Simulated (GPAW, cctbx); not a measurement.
# Where the spherical-atom model fails for NbC

NbC, cubic, space group Fm3̄m (No. 225), with a = 4.479 Å. X-ray intensities were simulated from a PBE density from GPAW (a 550 eV cutoff and 9 × 9 × 9 k-points), with known thermal motion and noise (60,000 counts for the strongest reflection, and 0.5 % on top), and then refined in cctbx with spherical atoms, as is usual. The goodness of fit tells how far the misfit exceeds the noise, for three ranges of the data; d is the spacing of the reflecting planes.

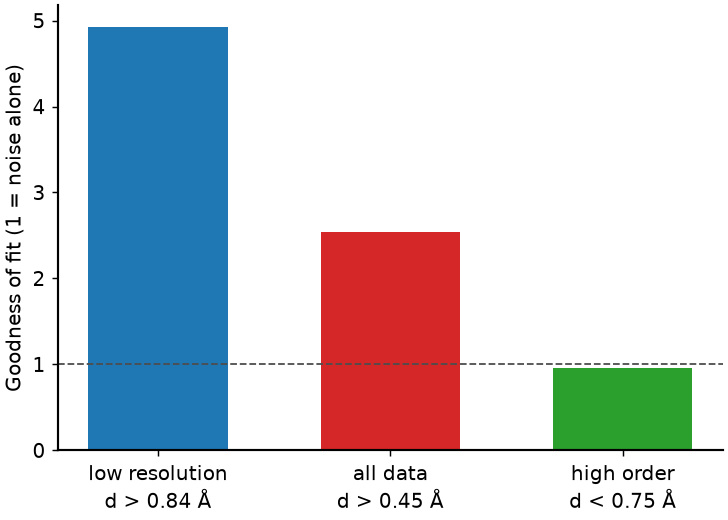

With the low-resolution data alone the goodness of fit is 4.9, with the high-order data 1.0. Electrons moved by bonding scatter mostly to low angles, and spherical atoms can't follow them there. In all three fits the displacement parameters stay within 5 % or three standard uncertainties of the true ones.

| data | unique reflections | goodness of fit | R1 (%) |
| --- | --- | --- | --- |
| low resolution | 11 | 4.93 | 0.41 |
| all data | 44 | 2.54 | 0.24 |
| high order | 31 | 0.96 | 0.14 |

Run times and hardware (NbC), on shared hosts:

| program | run | level | atoms | k-mesh | cutoff | hardware | runs | wall time |
| --- | --- | --- | --- | --- | --- | --- | --- | --- |
| GPAW | SCF and density | PBE | 2 | 9×9×9 | 550 eV | 4 MPI ranks of Arm Neoverse V2 | 1 | 5.9 s |
| cctbx | simulated reflections | – | – | – | – | 1 thread of Arm Neoverse V2 | 1 | 0.24 s |
| cctbx | refinement | – | – | – | – | 1 thread of Arm Neoverse V2 | 3 | 0.34 to 0.37 s each |

Each time is that of one step. Some steps read the files of earlier runs, which need not all be listed here.
